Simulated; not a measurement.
BH2Cl: several calculations on one system

## 1. Relaxation

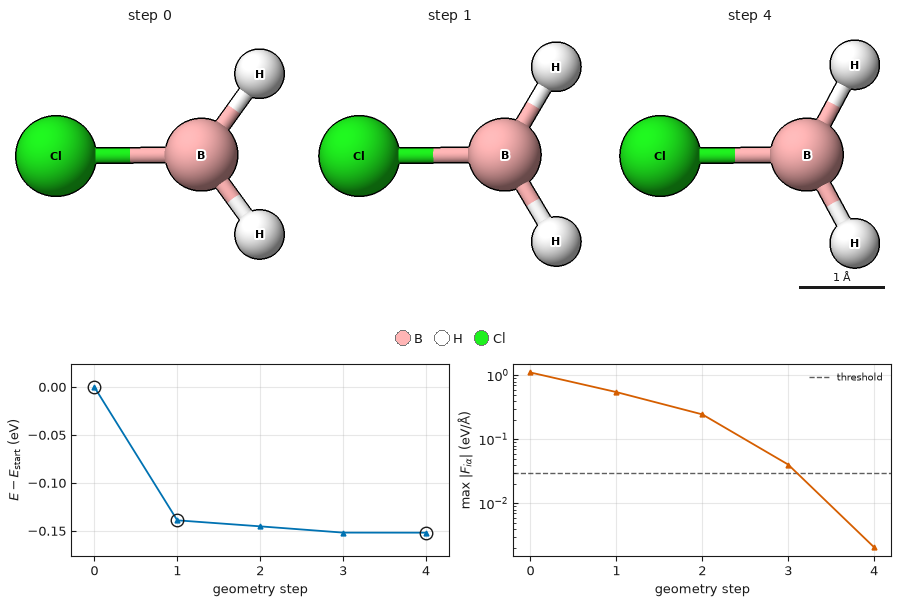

Frames of a relaxation of BH$_{2}$Cl, marked on the history of the run. A ball-and-stick model, seen face on.

The run was meant to prepare an end point of a later path (reaction) calculation, from a guessed geometry; whether the relaxed structure still is that end point isn't judged here.

Theory: RKS PBE0/def2-SVP.

Input file:
```yaml
crystal:
  periodic: [false, false, false]
  atoms:
    - { symbol: B, position_ang: [0.232869, 0.0, 0.134473] }
    - { symbol: H, position_ang: [0.352576, 0.0, 1.305611] }
    - { symbol: H, position_ang: [1.306971, 0.0, -0.347398] }
    - { symbol: Cl, position_ang: [-1.260216, 0.0, -0.727586] }
basis:
  gaussian: { orbitals: def2-SVP }
hamiltonian:
  xc: pbe0
relax:
  f_tol: 0.03
  max_steps: 50
output:
  orbitals: {}
```

Command:
```bash
dft run input.yaml --threads 1 --pin off --max-ram 2048MiB --backend cpu --events-out ev --progress --plain --runs-dir out
```

Q: Describe the path.

A: Over 4 geometry steps the energy falls by 0.152 eV. Largest force component: 1.1 eV/Å at the start, 0.0021 eV/Å at the end. The largest moves after the best rigid fit, 0.12 Å, are those of H2 and H3. By element the largest moves are H 0.12 Å, B 0.06 Å, Cl 0.05 Å. Near-neighbour distances that change, for instance: B1–H2 1.177 → 1.203 Å, B1–Cl4 1.724 → 1.738 Å. Among the angles between lasting bonds that change: H2–B1–H3 108.3° → 123.6°, H2–B1–Cl4 125.8° → 118.2°. From step 0 to 1: H atoms move most (0.09 Å), energy −0.139 eV. From step 1 to 4: H atoms move most (0.03 Å), energy −0.013 eV.

| step | E − E(0), eV | largest force component, eV/Å |
| --- | --- | --- |
| 0 | 0.0000 | 1.1090 |
| 1 | -0.1389 | 0.5480 |
| 2 | -0.1452 | 0.2458 |
| 3 | -0.1517 | 0.0404 |
| 4 | -0.1518 | 0.0021 |

## 2. Relaxation

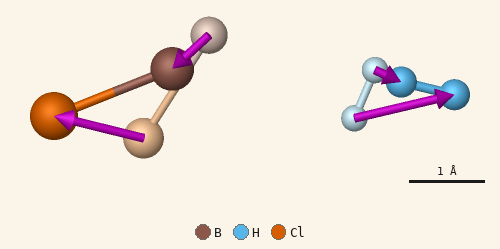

A relaxation of BH2Cl. The starting structure is drawn faded, the final one solid; purple arrows show the displacements, at their true length. The two geometries are superimposed by the best rigid fit.

Style: ball-and-stick. Shown at a tilt.

The run was meant to prepare an end point of a later path (reaction) calculation, from a guessed geometry; whether the relaxed structure still is that end point isn't judged here.

Level of theory: RKS PBE0/def2-SVP. (no spin polarisation; force threshold 0.03 eV/Å; at most 50 steps)

> Describe the change and its energy.

An H atom moves most after the best rigid fit: 1.39 Å. Largest moves by element: H 1.39 Å, Cl 1.29 Å, B 0.69 Å. Among the contacts that change: H–H 0.716 → 0.763 Å, B–Cl 1.732 → 1.718 Å. After 28 accepted moves (31 points after the start) the energy has fallen by 19.1 kJ/mol. Largest force component: 1.4 eV/Å at the start, 0.019 eV/Å at the end. The line search rejected the trial steps at points 8, 19, 30 of the run, counted from 0. The forces were under the threshold at step 6 (counted from 0), but the run went on from there. The run took 21 s on 1 thread of Arm Neoverse V1, with other jobs on the host, peak memory 0.096 GiB.

Limits of the set-up: the start holds two separate molecules, 2.4 Å apart at their closest, whose relative position is a soft coordinate and is computed without a dispersion correction.

## 3. Path

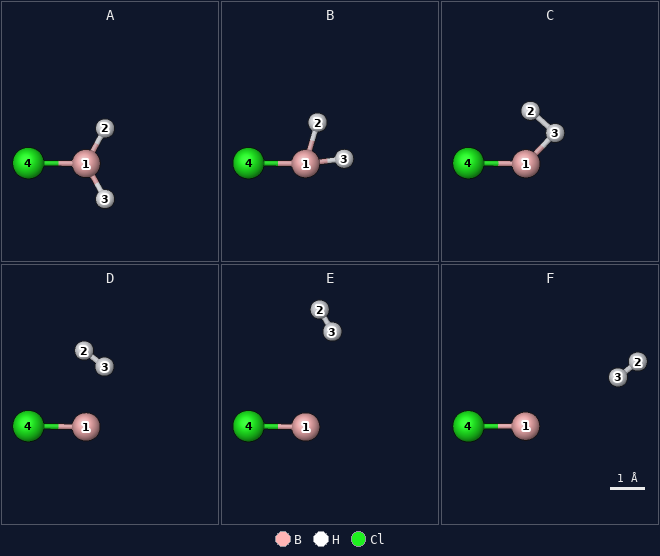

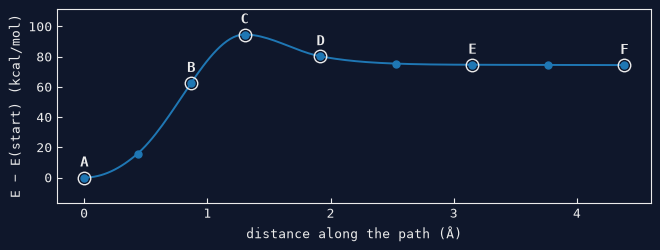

A search for the minimum-energy path of BH$_{2}$Cl by the nudged elastic band. Images are numbered from 0 (start) to 8 (end). Frames A to F are images 0, 2, 3, 4, 6, 8. Style: ball-and-stick. Shown face on.

Method: RKS PBE0/def2-SVP. Set-up: 7 movable images; climbing image; force threshold 0.05 eV/Å; iteration limit 60; starting path through a guess of the saddle point.

**Describe the mechanism and the energy profile.**

Forward barrier 94.7 kcal/mol, backward barrier 20.2 kcal/mol, with image 3 at the top; the reaction energy is +74.5 kcal/mol. Breaking: B1–H2 (1.20 → 1.60 at the top → 3.90 Å), B1–H3 (1.20 → 1.28 at the top → 3.15 Å). Forming: H2–H3 (2.12 → 0.99 at the top → 0.76 Å). The band converged in 21 iterations. The largest component of the band force went from 4 to 0.037 eV/Å. The climbing image converged on the top of the path. Its vibrational analysis gives one imaginary mode (1190i cm⁻¹), as a transition state must have.

Cost: 95 s on 1 thread of Arm Neoverse V1 (shared host), peak memory 0.089 GiB.
